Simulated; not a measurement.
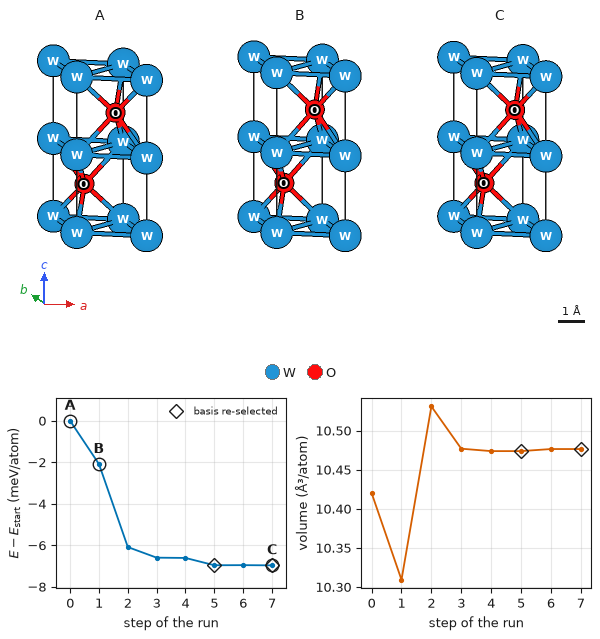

Frames of a relaxation of a crystal of WO (built on the nickel arsenide type), marked on the history of the run. The picture is a ball-and-stick view of the cell of the calculation, seen slightly off an axis.

The calculation used DFT PBEsol, scalar-relativistic, plane waves, PAW. Set-up: plane-wave cutoff 420 eV; k-point mesh 18 × 18 × 8; occupations gaussian; smearing width 0.1 eV; no spin polarisation; cell and atoms relaxed; force threshold 0.01 eV/Å; at most 80 steps.

Question: What happens along the run?

Answer: No atom moves by more than 0.005 Å relative to the cell. Cell: a = b 2.775 → 2.751 Å (−0.9 %), c 6.248 → 6.395 Å (+2.3 %). Volume +0.5 %. Near-neighbour distances that change, for instance: W–W 3.124 → 3.198 Å, W–W 2.775 → 2.751 Å, O–W 2.238 → 2.253 Å. The space group stays P6_3/mmc (No. 194). After 5 accepted moves (7 points after the start) the energy has fallen by 7.0 meV per atom. All forces vanish by symmetry, so only the cell relaxes. The pressure goes from 0.30 to 0.00 GPa. The SCF was repeated twice at an unchanged geometry on a basis and grid sized afresh for the cell, which shifted the energy by 0.4 meV per atom at most. Energy changes below include the shifts from bases selected anew. From step 0 to 1: volume −1.1 %, energy −2.1 meV per atom. From step 1 to 7: volume +1.6 %, energy −4.9 meV per atom.

Time and hardware: a run of the PBEsol cell relaxation behind this (4 atoms in its input) needed 82 s (wall time) on one thread of Arm Neoverse V1, with a peak memory of 0.43 GiB. Command: `dft run input.yaml --threads 1 --pin off --max-ram 2560MiB --backend cpu --events-out ev --progress --plain --runs-dir out`. The host was shared, so the time is rough. The program was a development build.
